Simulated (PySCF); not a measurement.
System: C12H14I2Mo (Mo(C5H4Me)2I2).

```xyz
29

Mo   -0.0421    0.0017    0.0032
C     0.3126    0.0532    2.3329
C     1.5522    0.3737    3.0936
C    -0.7413    0.9475    1.9389
C    -1.7900    0.1503    1.4072
C    -1.3909   -1.2260    1.4452
C    -0.1170   -1.2711    2.0316
H     2.4150   -0.1635    2.6726
H     1.4212    0.0552    4.1410
H     1.7729    1.4467    3.0725
H    -0.7504    2.0247    2.0910
H    -2.7538    0.5258    1.0715
H    -1.9667   -2.0848    1.1055
H     0.4694   -2.1698    2.2026
C     0.2297   -0.0507   -2.3398
C     1.4480   -0.3341   -3.1479
C    -0.7799   -0.9748   -1.9017
C    -1.8327   -0.2067   -1.3353
C    -1.4780    1.1811   -1.3944
C    -0.2290    1.2610   -2.0291
H     2.3066    0.2393   -2.7681
H     1.2614   -0.0319   -4.1918
H     1.7092   -1.3980   -3.1273
H    -0.7595   -2.0530   -2.0450
H    -2.7715   -0.6098   -0.9628
H    -2.0673    2.0248   -1.0403
H     0.3247    2.1755   -2.2242
I     2.0343    1.9132    0.0931
I     2.0933   -1.8417   -0.1641
```

Geometry: PBE0-D3(BJ)/def2-SVP; core potentials replace the inner electrons of Mo and I.

These are results of PBE0/def2-SVPD, SCF density, gas phase, scalar-relativistic core potentials on the heavy atoms in PySCF 2.14.0, not measurements.

> What will maps of the electron density and electron localisation function show?

C–C (1.40 Å): the density is about 2 e/Å³ at the midpoint; the ELF peaks at about 0.95 between the atoms; localised, covalent bonding.
C–H (1.09 Å): the density is about 2 e/Å³ at the midpoint; the ELF climbs to about 1 towards the hydrogen, as it does in any bond to H (a covalent bond by its length).
C–C (1.49 Å): the density is about 1.7 e/Å³ at the midpoint; the ELF peaks at about 0.95 between the atoms (a covalent bond).

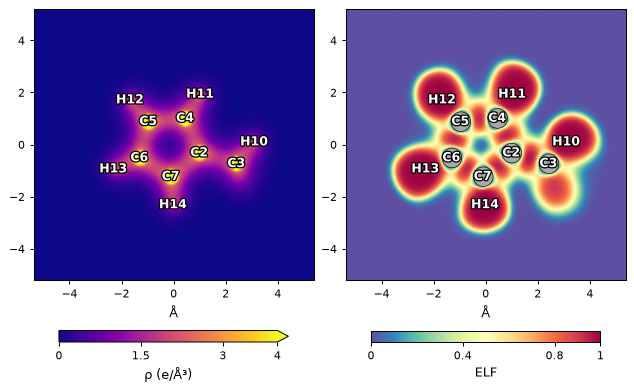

Computed electron density and electron localisation function on the plane of atoms C6, C7 and H14, in this order. Grey discs cover the atomic cores in the ELF map. 

Timing: the TDDFT PBE0/def2-SVPD run behind this (29 atoms in its input) needed 2.8 min of wall time on 2 threads of AMD EPYC 9R45, with a peak memory of 4.1 GiB. The host was shared with other jobs, which can slow a run.
